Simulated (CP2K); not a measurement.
# CH2BBrOSe (SMILES OBC(=[Se])Br): PM6

Aim: the energy change on altering one bond length of CH2BBrOSe at PM6, from 2 runs. 

The calculation is run with CP2K 2026.2.

4 further runs of the same task are left out: 3 that didn't finish, 1 set aside as unsound or not needed.

## 1. The system as given

CH2BBrOSe has 7 atoms, charge 0, and is taken as a singlet. As SMILES, `OBC(=[Se])Br`. Geometry: a rough force-field guess. This is one conformer, not always the lowest.

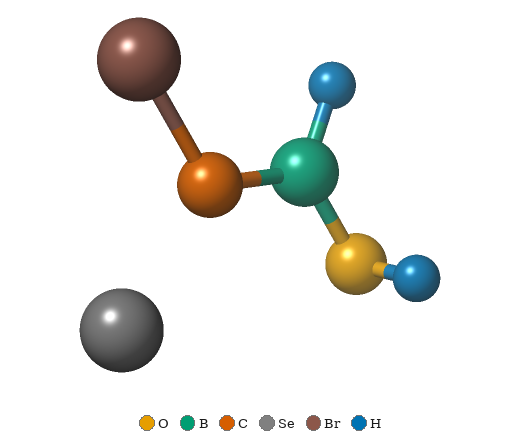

The structure, seen from a chosen angle (oxygen amber, boron teal, carbon orange, selenium grey, bromine brown, hydrogen blue).

## 2. A single-point energy at PM6

The input, calc.inp:

```
&GLOBAL
    PROJECT_NAME calc
    RUN_TYPE ENERGY
    PRINT_LEVEL MEDIUM
&END
&FORCE_EVAL
    METHOD QS
    &DFT
        CHARGE 0
        MULTIPLICITY 1
        &QS
            METHOD PM6
            EPS_DEFAULT 1.0E-10
            &SE
                &COULOMB
                    CUTOFF [angstrom] 50
                    RC_RANGE [angstrom] 0
                &END
                &EXCHANGE
                    CUTOFF [angstrom] 50
                    RC_RANGE [angstrom] 0
                &END
            &END
        &END
        &POISSON
            PERIODIC NONE
            POISSON_SOLVER ANALYTIC
        &END
        &SCF
            SCF_GUESS ATOMIC
            EPS_SCF 1.0E-07
            MAX_SCF 30
            &OT ON
                MINIMIZER DIIS
                PRECONDITIONER FULL_ALL
            &END
            &OUTER_SCF
                EPS_SCF 1.0E-07
                MAX_SCF 10
            &END
        &END
        &PRINT
            &MOMENTS
                PERIODIC F
                REFERENCE COM
                MAX_MOMENT 1
            &END
            &MO_CUBES
                NLUMO 1
                NHOMO -1
                WRITE_CUBE F
            &END
            &HIRSHFELD OFF
            &END
        &END
    &END
    &SUBSYS
        &CELL
            ABC [angstrom] 15.6 13.2 16.1
            PERIODIC NONE
        &END
        &COORD
            SCALED T
            O    0.48366346   0.45625379   0.60987888
            B    0.54239423   0.49309470   0.54708385
            C    0.51380449   0.50101136   0.45304658
            Se   0.38502244   0.46782955   0.37787888
            Br   0.59693910   0.54374621   0.37125155
            H    0.45275962   0.52392045   0.62874845
            H    0.61497756   0.51410227   0.56782298
        &END
    &END
&END
```

Started as:

```console
$ OMP_NUM_THREADS=1 cp2k.psmp calc.inp > calc.out
```

What it wrote, shortened:

```text
CP2K| version string:                                       CP2K version 2026.2
[...]
 GLOBAL| Method name                                                        CP2K
[...]
 GLOBAL| Run type                                                         ENERGY
[...]
                             - Atoms:                                          7
[...]
                             - Spherical basis functions:                     27
[...]
 Number of electrons:                                                         28
[...]
     1 OT DIIS     0.15E+00    0.0     0.35508323       -27.9264578551 -2.79E+01
[...]
    17 OT DIIS     0.15E+00    0.0     0.00000005       -31.6489090490 -2.15E-12
  *** SCF run converged in    17 steps ***
  Core-core repulsion energy [eV]:                           1426.31320904611607
  Core Hamiltonian energy [eV]:                             -1358.68964546394250
  Two-electron integral energy [eV]:                        -1857.66835271293394
  Electronic energy [eV]:                                   -2287.52382182040947
  Total energy [eV]:                                         -861.21061277429328
  Atomic reference energy [eV]:                               864.50533313443475
  Heat of formation [kcal/mol]:                                75.97806247749973
[...]
 SE_DIPOLE| Moment [Debye]         -2.50411865      -2.49189920      -2.21055231
 SE_DIPOLE| Derivative [a.u.]       0.00000000       0.00000000       0.00000000
 *** WARNING in qs_scf_post_se.F:140 :: Printing of MO cube files not ***
 *** implemented for Semi-Empirical method.                           ***
 ENERGY| Total FORCE_EVAL ( QS ) energy [hartree]            -31.648909049026322
[...]
```

Wall time 0.48 s (1 thread of Arm Neoverse V2, shared host).

## 3. The distorted shape

The input, mol.inp:

```
&FORCE_EVAL
  METHOD QS
  &DFT
    &QS
      METHOD PM6
      EPS_DEFAULT 1.0E-10
      &SE
        &COULOMB
          CUTOFF [angstrom] 50
          RC_RANGE [angstrom] 0
        &END COULOMB
        &EXCHANGE
          CUTOFF [angstrom] 50
          RC_RANGE [angstrom] 0
        &END EXCHANGE
      &END SE
    &END QS
    &POISSON
      PERIODIC NONE
      POISSON_SOLVER ANALYTIC
    &END POISSON
    # SCF settings
    &SCF
      SCF_GUESS ATOMIC
      EPS_SCF 1.0E-07
      MAX_SCF 30
      &OT
        MINIMIZER DIIS
        PRECONDITIONER FULL_ALL
      &END OT
      &OUTER_SCF
        EPS_SCF 1.0E-07
        MAX_SCF 10
      &END OUTER_SCF
    &END SCF
    &PRINT
      &MOMENTS
        PERIODIC F
        REFERENCE COM
        MAX_MOMENT 1
      &END MOMENTS
      &MO_CUBES
        NLUMO 1
        NHOMO -1
        WRITE_CUBE F
      &END MO_CUBES
      &HIRSHFELD OFF
      &END HIRSHFELD
    &END PRINT
  &END DFT
  # atoms, cell and kinds
  &SUBSYS
    &CELL
      ABC 15.6 13.3 16.5
      PERIODIC NONE
    &END CELL
    &COORD
      SCALED T
      O    0.46310846   0.45018425   0.61793748
      B    0.54239423   0.49954508   0.53522009
      C    0.51380449   0.50740222   0.44346252
      Se   0.38502244   0.47446989   0.37011706
      Br   0.59693910   0.54981575   0.36365039
      H    0.43220462   0.51734214   0.63634961
      H    0.61497756   0.52039470   0.55545645
    &END COORD
  &END SUBSYS
&END FORCE_EVAL

&GLOBAL
  PROJECT mol
  RUN_TYPE ENERGY
  PRINT_LEVEL MEDIUM
&END GLOBAL
```

Started as:

```console
$ OMP_NUM_THREADS=1 cp2k.psmp mol.inp > mol.out
```

What it wrote, shortened:

```text
CP2K| version string:                                       CP2K version 2026.2
[...]
 GLOBAL| Method name                                                        CP2K
[...]
 GLOBAL| Run type                                                         ENERGY
[...]
                             - Atoms:                                          7
[...]
                             - Spherical basis functions:                     27
[...]
 Number of electrons:                                                         28
[...]
     1 OT DIIS     0.15E+00    0.0     0.35541324       -28.0881832197 -2.81E+01
[...]
    18 OT DIIS     0.15E+00    0.0     0.00000008       -31.5511654725 -1.99E-12
  *** SCF run converged in    18 steps ***
  Core-core repulsion energy [eV]:                           1357.76027460280125
  Core Hamiltonian energy [eV]:                             -1358.54692893077117
  Two-electron integral energy [eV]:                        -1715.52844093066551
  Electronic energy [eV]:                                   -2216.31114939610416
  Total energy [eV]:                                         -858.55087479330268
  Atomic reference energy [eV]:                               864.50533313443475
  Heat of formation [kcal/mol]:                               137.31308226801474
[...]
 SE_DIPOLE| Moment [Debye]         -3.12454026      -2.85668590       0.55870501
 SE_DIPOLE| Derivative [a.u.]       0.00000000       0.00000000       0.00000000
 *** WARNING in qs_scf_post_se.F:140 :: Printing of MO cube files not ***
 *** implemented for Semi-Empirical method.                           ***
 ENERGY| Total FORCE_EVAL ( QS ) energy [hartree]            -31.551165472477209
[...]
```

Run time: 0.5 s. Hardware: 1 thread of Arm Neoverse V2, shared host.

## 4. Results

At PM6:

```
                                                         quantity           value
                                        first shape: total energy    -31.64891 Eh
                                       first shape: dipole moment          4.17 D
                                   first shape: heat of formation   76.0 kcal/mol
                                    distorted shape: total energy    -31.55117 Eh
                                   distorted shape: dipole moment          4.27 D
                               distorted shape: heat of formation  137.3 kcal/mol
energy change with the O1–B2 bond stretched from 1.448 to 1.955 Å        2.660 eV
```

**Reading.** With the O1–B2 bond stretched from 1.448 to 1.955 Å the energy rises by 2.66 eV (257 kJ/mol). The first shape isn't relaxed at this level, so the change isn't measured from a minimum.
